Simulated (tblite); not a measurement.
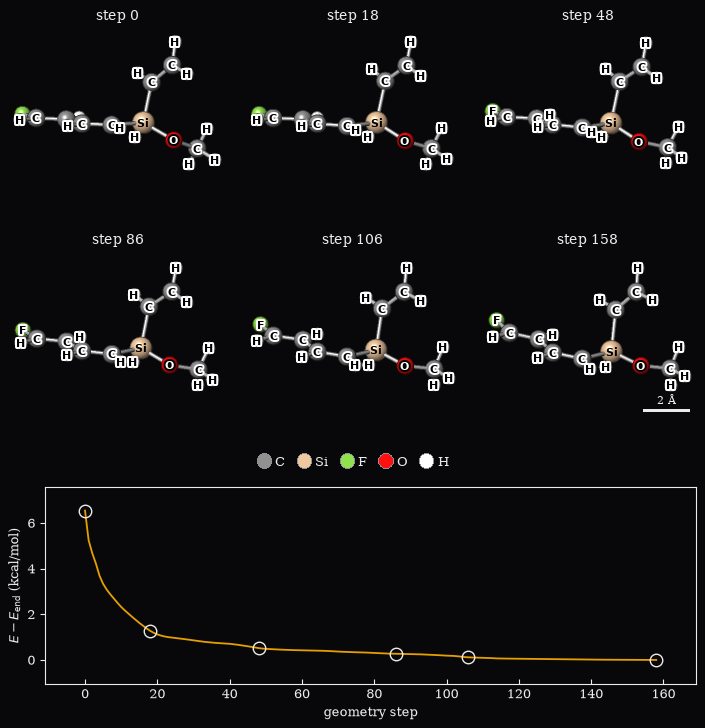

Frames of a relaxation of C7H11FOSi, marked on the history of the run. Style: ball-and-stick. Shown face on.

All numbers below come from GFN2-xTB geometry optimisation, gas phase in tblite 0.8.0. 

**Describe the path.**

Over 158 geometry steps the energy falls by 6.54 kcal/mol. The atom that moves furthest after the best rigid fit is the F atom (0.85 Å). By element the largest moves are F 0.85 Å, H 0.77 Å, C 0.46 Å, Si 0.34 Å, O 0.18 Å. Among the contacts that change: O–Si 1.671 → 1.627 Å, C–Si 1.851 → 1.893 Å, C–Si 1.842 → 1.878 Å, C–O 1.424 → 1.394 Å. Bond angles that change, for instance: C–Si–O 110.7° → 99.6°, Si–O–C 118.4° → 128.4°, Si–C–H 110.8° → 116.3°. Among other motions, groups turn about C–Si by about 20°. From step 0 to 18: an H atom moves most (0.23 Å), energy −5.26 kcal/mol. From step 18 to 48: H atoms move most (0.24 Å), energy −0.76 kcal/mol. From step 48 to 86: F and H atoms move most (0.24 Å), energy −0.25 kcal/mol. From step 86 to 106: the F atom moves most (0.28 Å), energy −0.16 kcal/mol. From step 106 to 158: F and H atoms move most (0.20 Å), energy −0.11 kcal/mol.

Time and hardware: the GFN2-xTB geometry optimisation behind this (21 atoms in its input) took 2.5 s of wall time on one thread of Arm Neoverse N1, with a peak memory of 0.18 GiB. The host was shared, so the time is rough.
